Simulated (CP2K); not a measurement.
# IPEA1-xTB run of SiPH4F (SMILES FP[SiH3])

Aim: the energy difference between two shapes of SiPH4F at IPEA1-xTB, from 2 runs. 

Program for the calculation: CP2K 2026.2.

4 further runs of the same task are left out: 4 set aside as unsound or not needed.

## Step 1: The system as given

SiPH4F has 7 atoms, charge 0, and is taken as a singlet. SMILES: `FP[SiH3]`. Geometry: relaxed at GFN2-xTB.

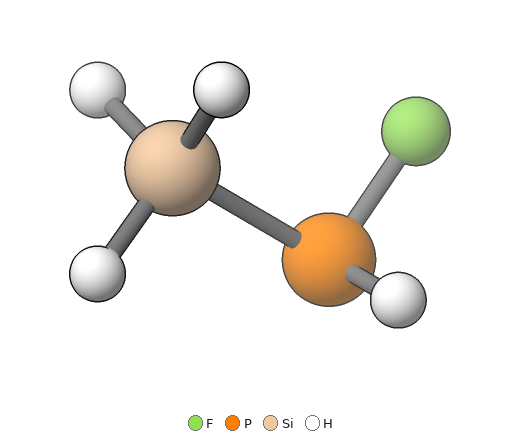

Viewed from a chosen angle; fluorine green, phosphorus orange, silicon light orange, hydrogen white.

## Step 2: Energy and forces at IPEA1-xTB

job.py

```python
import numpy as np
from ase import Atoms
from ase.calculators.cp2k import CP2K

atoms = Atoms(['F', 'P', 'Si', 'H', 'H', 'H', 'H'],
              positions=[(-0.372400, -1.711580, 1.302680),
                         (-0.059070, -1.441710, -0.288990),
                         (0.379470, 0.769400, -0.112420),
                         (-1.412400, -1.263380, -0.608610),
                         (0.410150, 1.264290, -1.488000),
                         (-0.633570, 1.482800, 0.667230),
                         (1.687820, 0.900200, 0.528110)])
atoms.set_cell([11.1, 11.2, 10.8])
atoms.center()
inp = """
&FORCE_EVAL
 METHOD QUICKSTEP
 &DFT
  ! Quickstep
  &QS
   METHOD XTB
   EPS_DEFAULT 1.0E-10
   &XTB
    GFN_TYPE TBLITE
    &TBLITE
     METHOD IPEA1
    &END TBLITE
    CHECK_ATOMIC_CHARGES F
   &END XTB
  &END QS
  ! cluster boundary conditions
  &POISSON
   PERIODIC NONE
   POISSON_SOLVER ANALYTIC
  &END POISSON
  ! SCF settings
  &SCF
   SCF_GUESS ATOMIC
   EPS_SCF 1.0E-06
   MAX_SCF 150
   ADDED_MOS 4
   &DIAGONALIZATION
    ALGORITHM STANDARD
   &END DIAGONALIZATION
   &MIXING
    METHOD DIRECT_P_MIXING
    ALPHA 0.4
   &END MIXING
   &SMEAR ON
    METHOD FERMI_DIRAC
    ELECTRONIC_TEMPERATURE [K] 300
   &END SMEAR
  &END SCF
  ! extra output
  &PRINT
   &MOMENTS
    PERIODIC F
    REFERENCE COM
    MAX_MOMENT 1
   &END MOMENTS
   &MO ON
    ENERGIES T
    OCCUPATION_NUMBERS T
    NDIGITS 6
    &EACH
     QS_SCF 0
    &END EACH
    ADD_LAST NUMERIC
   &END MO
   &HIRSHFELD OFF
   &END HIRSHFELD
  &END PRINT
 &END DFT
 &SUBSYS
 &END SUBSYS
&END FORCE_EVAL
"""
calc = CP2K(command="cp2k.psmp -s", label="calc", inp=inp, basis_set=None, basis_set_file=None, potential_file=None, pseudo_potential=None, xc=None, cutoff=None, max_scf=None, charge=None, uks=False,
            force_eval_method=None, print_level="LOW", poisson_solver=None, stress_tensor=False)
atoms.calc = calc
e = atoms.get_potential_energy()
f = atoms.get_forces()
print(f"energy = {e:.6f} eV")
print("forces (eV/angstrom):")
for s, v in zip(atoms.get_chemical_symbols(), f):
    print(f"{s:2s} {v[0]:10.5f} {v[1]:10.5f} {v[2]:10.5f}")
```

On the command line:

```bash
$ OMP_NUM_THREADS=1 python job.py
```

The log of the run:

```text
energy = -329.748907 eV
forces (eV/angstrom):
F     0.06129   -0.22253    0.55850
P    -0.78979    0.87244   -0.33830
Si    0.06369   -0.18364   -0.12143
H     0.71644   -0.14560   -0.05704
H     0.04220   -0.06666    0.63117
H     0.53086   -0.32073   -0.36907
H    -0.62468    0.06672   -0.30382
```

calc.out:

```text
CP2K| version string:                                       CP2K version 2026.2
 CP2K| Input file name                                                  calc.inp

 GLOBAL| Basis set file name                                           BASIS_SET
 GLOBAL| Potential file name                                           POTENTIAL
 GLOBAL| Coordinate file name                                      __STD_INPUT__
 GLOBAL| Method name                                                        CP2K
 GLOBAL| Project name                                                       calc
 GLOBAL| Run type                                                   ENERGY_FORCE
 GLOBAL| FFT library                                                       FFTW3
 GLOBAL| Diagonalization library                                       ScaLAPACK
 GLOBAL| Global print level                                                  LOW
 GLOBAL| Total number of message passing processes                             1
 GLOBAL| Number of threads for this process                                    1
 GLOBAL| CPU model name                                                  UNKNOWN

 GENERATE|  Preliminary Number of Bonds generated:                             0
 GENERATE|  Achieved consistency in connectivity generation.

 *** WARNING in qs_kind_types.F:2330 :: Information provided in the input ***
 *** file regarding BASIS for KIND <F> will be ignored!                   ***

 *** WARNING in qs_kind_types.F:2330 :: Information provided in the input ***
 *** file regarding BASIS for KIND <P> will be ignored!                   ***

 *** WARNING in qs_kind_types.F:2330 :: Information provided in the input ***
 *** file regarding BASIS for KIND <Si> will be ignored!                  ***

 *** WARNING in qs_kind_types.F:2330 :: Information provided in the input ***
 *** file regarding BASIS for KIND <H> will be ignored!                   ***

[... 73 lines left out ...]
  *** SCF run converged in    13 steps ***
[... 2 lines left out ...]
  Repulsive potential energy:                                   0.06170886680134
[... 1 line left out ...]
  Self-consistent dispersion energy:                            0.00000000000000
[... 2 lines left out ...]
  Electronic entropic energy:                                  -0.00000000000000
[... 2 lines left out ...]
  Total energy:                                               -12.11804988143754
[... 2 lines left out ...]
 TB_DIPOLE| Dipole type                                             non-periodic
[... 1 line left out ...]
 TB_DIPOLE| Moment [a.u.]           0.01875070       0.24180124      -0.60212795
[... 1 line left out ...]
 TB_DIPOLE| Derivative [a.u.]       0.00000000       0.00000000       0.00000000
[... 13 lines left out ...]
 ENERGY| Total FORCE_EVAL ( QS ) energy [hartree]            -12.118049881437543

 -------------------------------------------------------------------------------
 -                                                                             -
 -                                T I M I N G                                  -
 -                                                                             -
 -------------------------------------------------------------------------------
 SUBROUTINE                       CALLS  ASD         SELF TIME        TOTAL TIME
                                MAXIMUM       AVERAGE  MAXIMUM  AVERAGE  MAXIMUM
 CP2K                                 1  1.0    0.045    0.045    0.086    0.086
 qs_forces                            1  2.0    0.000    0.000    0.028    0.028
 qs_energies                          1  3.0    0.000    0.000    0.024    0.024
 scf_env_do_scf                       1  4.0    0.000    0.000    0.020    0.020
 scf_env_do_scf_inner_loop           13  5.0    0.001    0.001    0.020    0.020
 qs_scf_new_mos                      13  6.0    0.000    0.000    0.016    0.016
 cp_dbcsr_plus_fm_fm_t               15  7.9    0.000    0.000    0.010    0.010
 calculate_dm_sparse                 14  7.0    0.000    0.000    0.009    0.009
 dbcsr_multiply_generic              15  8.9    0.000    0.000    0.007    0.007
 read_input                           1  2.0    0.004    0.004    0.007    0.007
 qs_init_subsys                       1  2.0    0.002    0.002    0.005    0.005
 make_m2s                            30  9.9    0.000    0.000    0.004    0.004
 copy_dbcsr_to_fm                    27  7.4    0.000    0.000    0.003    0.003
 eigensolver                         14  7.0    0.001    0.001    0.003    0.003
 qs_diis_b_step                      12  7.0    0.000    0.000    0.003    0.003
 -------------------------------------------------------------------------------

 -------------------------------------------------------------------------------
```

Wall time 0.97 s (1 thread of Arm Neoverse V1, shared host).

## Step 3: The distorted shape

run.py

```python
import numpy as np
from ase import Atoms
from ase.calculators.cp2k import CP2K

atoms = Atoms(['F', 'P', 'Si', 'H', 'H', 'H', 'H'],
              positions=[(-0.362335, -1.672478, 1.290083),
                         (-0.149446, -1.414717, -0.182746),
                         (0.477607, 0.752305, -0.099898),
                         (-1.370303, -1.307360, -0.606627),
                         (0.376680, 1.236745, -1.383132),
                         (-0.617944, 1.549469, 0.624471),
                         (1.708090, 0.943850, 0.486159)])
atoms.set_cell([11.1, 11.2, 10.7])
atoms.center()
template = """
&FORCE_EVAL
    METHOD QS
    &DFT
        CHARGE 0
        MULTIPLICITY 1
        &QS
            METHOD XTB
            EPS_DEFAULT 1.0E-10
            &XTB
                GFN_TYPE TBLITE
                &TBLITE
                    METHOD IPEA1
                &END TBLITE
                CHECK_ATOMIC_CHARGES F
            &END XTB
        &END QS
        &POISSON
            PERIODIC NONE
            POISSON_SOLVER ANALYTIC
        &END POISSON
        &SCF
            SCF_GUESS ATOMIC
            EPS_SCF 1.0E-06
            MAX_SCF 150
            ADDED_MOS 4
            &DIAGONALIZATION
                ALGORITHM STANDARD
            &END DIAGONALIZATION
            &MIXING
                METHOD DIRECT_P_MIXING
                ALPHA 0.4
            &END MIXING
            &SMEAR ON
                METHOD FERMI_DIRAC
                ELECTRONIC_TEMPERATURE [K] 300
            &END SMEAR
        &END SCF
        &PRINT
            &MOMENTS
                PERIODIC F
                REFERENCE COM
                MAX_MOMENT 1
            &END MOMENTS
            &MO ON
                ENERGIES T
                OCCUPATION_NUMBERS T
                NDIGITS 6
                &EACH
                    QS_SCF 0
                &END EACH
                ADD_LAST NUMERIC
            &END MO
            &HIRSHFELD OFF
            &END HIRSHFELD
        &END PRINT
    &END DFT
    &SUBSYS
    &END SUBSYS
&END FORCE_EVAL
"""
calc = CP2K(command="cp2k.psmp -s", label="calc", inp=template, basis_set=None, basis_set_file=None, potential_file=None, pseudo_potential=None, xc=None, cutoff=None, max_scf=None, charge=None, uks=False,
            force_eval_method=None, print_level="LOW", poisson_solver=None, stress_tensor=False)
atoms.calc = calc
e = atoms.get_potential_energy()
f = atoms.get_forces()
print(f"energy = {e:.6f} eV")
print("forces (eV/angstrom):")
for s, v in zip(atoms.get_chemical_symbols(), f):
    print(f"{s:2s} {v[0]:10.5f} {v[1]:10.5f} {v[2]:10.5f}")
```

On the command line:

```bash
$ OMP_NUM_THREADS=1 python run.py
```

The log of the run:

```text
energy = -329.200082 eV
forces (eV/angstrom):
F    -0.80564   -0.95352    4.31453
P     3.60694    1.09334   -3.35502
Si   -3.15617   -0.40698    1.29788
H    -2.45047    0.31075   -0.70041
H     0.16143    0.61794   -1.64326
H     1.38162   -0.83447   -0.56335
H     1.26228    0.17293    0.64963
```

calc.out:

```text
CP2K| version string:                                       CP2K version 2026.2
 CP2K| Input file name                                                  calc.inp

 GLOBAL| Basis set file name                                           BASIS_SET
 GLOBAL| Potential file name                                           POTENTIAL
 GLOBAL| Coordinate file name                                      __STD_INPUT__
 GLOBAL| Method name                                                        CP2K
 GLOBAL| Project name                                                       calc
 GLOBAL| Run type                                                   ENERGY_FORCE
 GLOBAL| FFT library                                                       FFTW3
 GLOBAL| Diagonalization library                                       ScaLAPACK
 GLOBAL| Global print level                                                  LOW
 GLOBAL| Total number of message passing processes                             1
 GLOBAL| Number of threads for this process                                    1
 GLOBAL| CPU model name                                                  UNKNOWN

 GENERATE|  Preliminary Number of Bonds generated:                             0
 GENERATE|  Achieved consistency in connectivity generation.

 *** WARNING in qs_kind_types.F:2330 :: Information provided in the input ***
 *** file regarding BASIS for KIND <F> will be ignored!                   ***

 *** WARNING in qs_kind_types.F:2330 :: Information provided in the input ***
 *** file regarding BASIS for KIND <P> will be ignored!                   ***

 *** WARNING in qs_kind_types.F:2330 :: Information provided in the input ***
 *** file regarding BASIS for KIND <Si> will be ignored!                  ***

 *** WARNING in qs_kind_types.F:2330 :: Information provided in the input ***
 *** file regarding BASIS for KIND <H> will be ignored!                   ***

[... 72 lines left out ...]
  *** SCF run converged in    12 steps ***
[... 2 lines left out ...]
  Repulsive potential energy:                                   0.10370320999414
[... 1 line left out ...]
  Self-consistent dispersion energy:                            0.00000000000000
[... 2 lines left out ...]
  Electronic entropic energy:                                  -0.00000000000000
[... 2 lines left out ...]
  Total energy:                                               -12.09788094259246
[... 2 lines left out ...]
 TB_DIPOLE| Dipole type                                             non-periodic
[... 1 line left out ...]
 TB_DIPOLE| Moment [a.u.]           0.02861558       0.06774244      -0.43145479
[... 1 line left out ...]
 TB_DIPOLE| Derivative [a.u.]       0.00000000       0.00000000       0.00000000
[... 13 lines left out ...]
 ENERGY| Total FORCE_EVAL ( QS ) energy [hartree]            -12.097880942592464

 -------------------------------------------------------------------------------
 -                                                                             -
 -                                T I M I N G                                  -
 -                                                                             -
 -------------------------------------------------------------------------------
 SUBROUTINE                       CALLS  ASD         SELF TIME        TOTAL TIME
                                MAXIMUM       AVERAGE  MAXIMUM  AVERAGE  MAXIMUM
 CP2K                                 1  1.0    0.042    0.042    0.080    0.080
 qs_forces                            1  2.0    0.000    0.000    0.026    0.026
 qs_energies                          1  3.0    0.000    0.000    0.022    0.022
 scf_env_do_scf                       1  4.0    0.000    0.000    0.018    0.018
 scf_env_do_scf_inner_loop           12  5.0    0.001    0.001    0.018    0.018
 qs_scf_new_mos                      12  6.0    0.000    0.000    0.014    0.014
 cp_dbcsr_plus_fm_fm_t               14  7.9    0.000    0.000    0.009    0.009
 calculate_dm_sparse                 13  7.0    0.000    0.000    0.008    0.008
 dbcsr_multiply_generic              14  8.9    0.000    0.000    0.007    0.007
 read_input                           1  2.0    0.004    0.004    0.006    0.006
 qs_init_subsys                       1  2.0    0.002    0.002    0.005    0.005
 make_m2s                            28  9.9    0.000    0.000    0.003    0.003
 copy_dbcsr_to_fm                    25  7.4    0.000    0.000    0.003    0.003
 eigensolver                         13  7.0    0.000    0.000    0.003    0.003
 dbcsr_complete_redistribute         53  9.2    0.001    0.001    0.003    0.003
 -------------------------------------------------------------------------------

 -------------------------------------------------------------------------------
```

Run time: 0.97 s. Hardware: 1 thread of Arm Neoverse V1, shared host.

## Step 4: Summary of results

At IPEA1-xTB:

| quantity | value |
| --- | --- |
| first shape: total energy | -12.11805 Eh |
| first shape: dipole moment (from atomic charges alone) | 1.65 D |
| first shape: HOMO energy | -11.38 eV |
| first shape: LUMO energy | -7.65 eV |
| first shape: HOMO–LUMO gap | 3.73 eV |
| distorted shape: total energy | -12.09788 Eh |
| distorted shape: dipole moment (from atomic charges alone) | 1.11 D |
| distorted shape: HOMO energy | -11.06 eV |
| distorted shape: LUMO energy | -7.04 eV |
| distorted shape: HOMO–LUMO gap | 4.02 eV |
| energy change with the atoms displaced | 0.549 eV |

**Reading.** With the atoms displaced the energy rises by 0.55 eV (12.7 kcal/mol). The first shape isn't relaxed at this level, so the change isn't measured from a minimum. The dipole (first shape) comes from point charges on the atoms alone, without atomic dipoles, so it is partial. The dipole (distorted shape) comes from point charges on the atoms alone, without atomic dipoles, so it is partial.
